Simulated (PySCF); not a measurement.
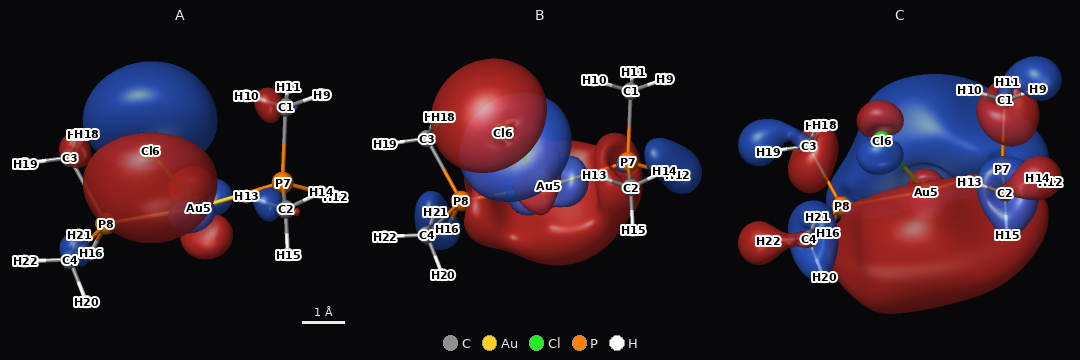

*C4H14AuClP2 (SMILES C[PH](C)->[Au]([Cl])<-[PH](C)C). Three frontier orbitals at ±0.05 Å⁻³ᐟ² (red and blue are the two phases), in no order.*

Geometry: B3LYP-D3(BJ)/def2-SVP; core potentials replace the inner electrons of Au.

Level of theory: Gaussian-basis quantum chemistry of an isolated molecule with PySCF, energy and nuclear gradient, functional PBE0 (PySCF 2.14.0).

```yaml
atoms:
  - { symbol: C, position_ang: [1.4991, -0.9844, -2.0329] }
  - { symbol: C, position_ang: [2.3399, 0.7492, 0.1308] }
  - { symbol: C, position_ang: [-3.8518, -0.8737, -0.0439] }
  - { symbol: C, position_ang: [-3.0129, 0.8572, 2.1223] }
  - { symbol: Au, position_ang: [-0.5173, -1.0491, 0.7413] }
  - { symbol: Cl, position_ang: [-1.0696, 1.2374, -0.8722] }
  - { symbol: P, position_ang: [1.6251, -0.9023, -0.2079] }
  - { symbol: P, position_ang: [-2.7527, -0.8137, 1.4197] }
  - { symbol: H, position_ang: [2.4611, -0.7496, -2.5121] }
  - { symbol: H, position_ang: [0.7328, -0.2391, -2.3015] }
  - { symbol: H, position_ang: [1.1602, -1.9834, -2.3420] }
  - { symbol: H, position_ang: [2.6803, -1.8000, 0.1015] }
  - { symbol: H, position_ang: [1.5592, 1.4670, -0.1700] }
  - { symbol: H, position_ang: [3.2646, 0.9109, -0.4426] }
  - { symbol: H, position_ang: [2.5413, 0.8587, 1.2059] }
  - { symbol: H, position_ang: [-3.3818, -1.6779, 2.3537] }
  - { symbol: H, position_ang: [-3.4191, -0.1535, -0.7574] }
  - { symbol: H, position_ang: [-3.8351, -1.8801, -0.4859] }
  - { symbol: H, position_ang: [-4.8835, -0.5960, 0.2182] }
  - { symbol: H, position_ang: [-2.4580, 0.9593, 3.0658] }
  - { symbol: H, position_ang: [-2.5944, 1.5511, 1.3751] }
  - { symbol: H, position_ang: [-4.0810, 1.0589, 2.2915] }
```

**Which picture is the HOMO−1, the HOMO and the LUMO?**

A is the HOMO−1 (−6.26 eV). It lies mainly on Cl6 (about 90 %); largely a lone pair of Cl6. B is the HOMO (−5.69 eV). It lies mainly on Cl6 (about 60 %) and Au5 (about 30 %). C is the LUMO (−0.59 eV). Its weight (Hirshfeld) is mainly on Au5 (about 40 %), P7 (about 15 %) and P8 (about 15 %).

**What is the HOMO–LUMO gap?**

5.10 eV between the orbital energies.

Run time: the PySCF run behind this (22 atoms in its input) took 29 s of wall time on 8 threads of Intel Xeon 6975P-C (Granite Rapids). The host was shared with other jobs.
